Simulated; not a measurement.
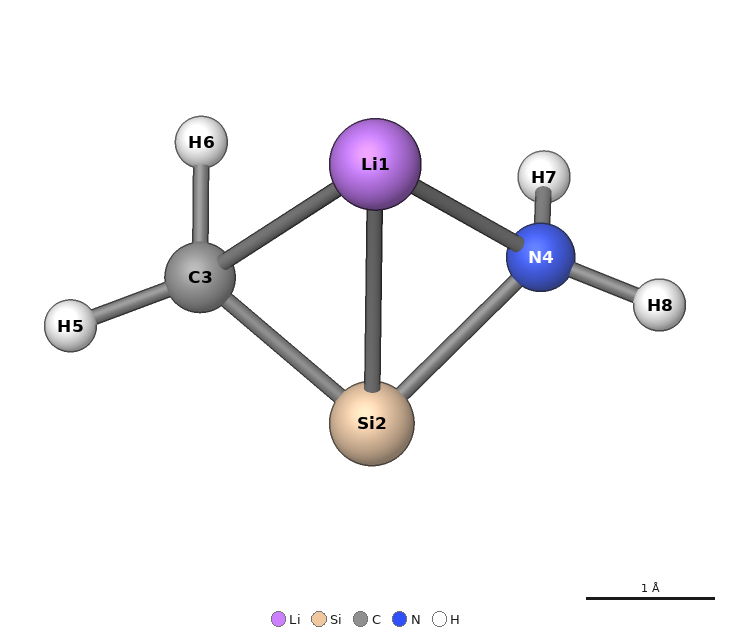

Computed geometry: PBE0-D4/def2-TZVP optimisation. No frequency run is at hand to confirm it as a minimum.

Which atoms are bonded, and how long are the bonds?

| bond | length (Å) |
| --- | --- |
| Li1–Si2 | 2.442 |
| Li1–C3 | 2.075 |
| Li1–N4 | 1.944 |
| Si2–C3 | 1.773 |
| Si2–N4 | 1.864 |
| C3–H5 | 1.087 |
| C3–H6 | 1.104 |
| N4–H7 | 1.017 |
| N4–H8 | 1.011 |

Cost: the PBE0-D4/def2-TZVP run behind this (8 atoms in its input) took 16 s on 2 threads of Intel Xeon Platinum 8488C. The host was shared, so the time is rough. The program was a development build.
